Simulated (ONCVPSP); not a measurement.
## Run report: Pd, pseudopotential generation

System: palladium (Pd, Z = 46), core [Ar] 3d10, reference valence 4s2 4p6 4d9 (an ion of charge +1), valence charge 18.
Method: ONCV potential, PBEsol, scalar-relativistic, made with ONCVPSP 4.0.1.

### The input
```
# ATOM AND REFERENCE CONFIGURATION
# atsym  z   nc   nv     iexc    psfile
  Pd 46.00    6    3  -116133      upf
#
#   n    l    f
    1    0    2.00
    2    0    2.00
    2    1    6.00
    3    0    2.00
    3    1    6.00
    3    2   10.00
    4    0    2.00
    4    1    6.00
    4    2    9.00
#
# PSEUDOPOTENTIAL AND OPTIMIZATION
# lmax
    2
#
#   l,   rc,      ep,       ncon, nbas, qcut
    0    1.20    0.00    4    8   11.60
    1    1.35    0.00    5    9   12.60
    2    1.20    0.00    4    7    9.40
#
# LOCAL POTENTIAL
# lloc, lpopt,  rc(5),   dvloc0
    4    2    1.15    6.00
#
# VANDERBILT-KLEINMAN-BYLANDER PROJECTORs
# l, nproj, debl
    0    2    1.60
    1    2    0.30
    2    2    1.70
#
# MODEL CORE CHARGE
# icmod, fcfact, rcfact
    3    5.75    1.30
#
# LOG DERIVATIVE ANALYSIS
# epsh1, epsh2, depsh
   -5.00    5.00    0.04
#
# OUTPUT GRID
# rlmax, drl
    6.00    0.01
#
# TEST CONFIGURATIONS
# ncnf
    4
# nvcnf
#   n    l    f
    3
    4    0    2.00
    4    1    6.00
    4    2   10.00
#
    3
    4    0    2.00
    4    1    6.00
    4    2    8.00
#
    3
    4    0    2.00
    4    1    6.00
    4    2    7.00
#
    4
    4    0    2.00
    4    1    6.00
    4    2    9.00
    5    0    1.00
#
```

Launched with:
```bash
oncvpsp.x < Pd.dat > Pd.out
```

### The program's output (extracts)
```
ONCVPSP  (Optimized Norm-Conservinng Vanderbilt PSeudopotential)
scalar-relativistic version 4.0.1

#   n    l    f        energy (Ha)
    1    0    2.00    -8.8800707E+02
    2    0    2.00    -1.3001410E+02
    2    1    6.00    -1.1662876E+02
    3    0    2.00    -2.3772128E+01
    3    1    6.00    -1.9373235E+01
    3    2   10.00    -1.2381009E+01
    4    0    2.00    -3.5498900E+00
    4    1    6.00    -2.2935193E+00
    4    2    9.00    -5.3720942E-01

Reference configufation results
  iterations    23
  all-electron total energy (Ha)   -5.04309701D+03

Begin loop to  construct optimized pseudo wave functions
and semi-local pseudopoentials for all angular momenta

WARNING wellstate: negative energy specified for n= 5 l=  0
WARNING scattering state with energy  0.25000000
WARNING will be used for the first projector

   Wellstate for l =  0  n =  6
     eigenvalue =   0.2500
     asymptotic potential =   0.7500
     half-point radius =  5.4103

Calculating optimized projector #   1

 for l=   0

    Fraction of norm inside rc  0.805476
    Optimizing pswf for qcut=  11.60 a_B^-1,  ecut=  67.24 Ha
    Residual kinetic energy error=  9.44D-08 Ha
 ERROR pspot:  first pseudo wave function has node,          program will stop
 ERROR pspot: try changing psp parameters for this l
```

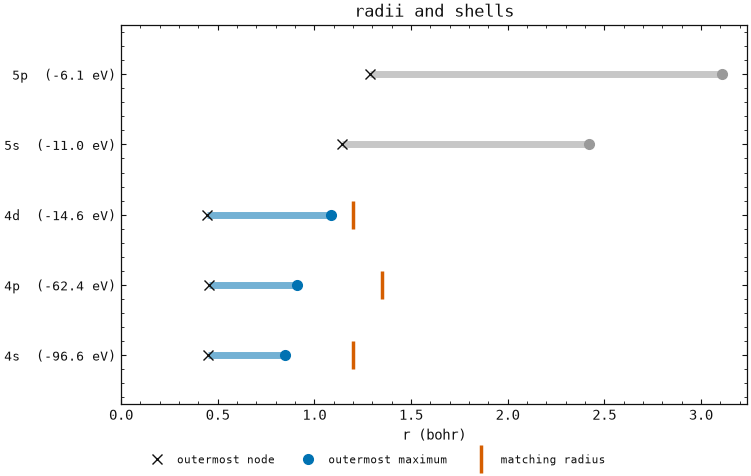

**Figure 1.** Outer shells of the all-electron reference atom: each bar runs from the outermost node (or the nucleus) to the outermost maximum of u(r); the tick is the radius chosen for the pseudo-wave. Shells without a tick have no pseudo-wave of their own. Levels, nodes and maxima are from ld1.x, scalar-relativistic.

- Radii against the shells: 4s: 1.20 bohr, outside the maximum; 4p: 1.35 bohr, outside the maximum; 4d: 1.20 bohr, outside the maximum.

### Outcome

| quantity | value |
| --- | --- |
| outcome | ended with an error |
| hardware | 1 CPU thread, shared host |

### Diagnosis

The generator stopped with the message “ERROR pspot: first pseudo wave function has node, program will stop”. In words: the optimised pseudo-wave of the first projector has a node, so the radial equation cannot be inverted for a potential. It was at work on the s channel when it stopped.

The ONCVPSP run behind this lasted 0.23 s of wall time on one thread (processor not recorded).
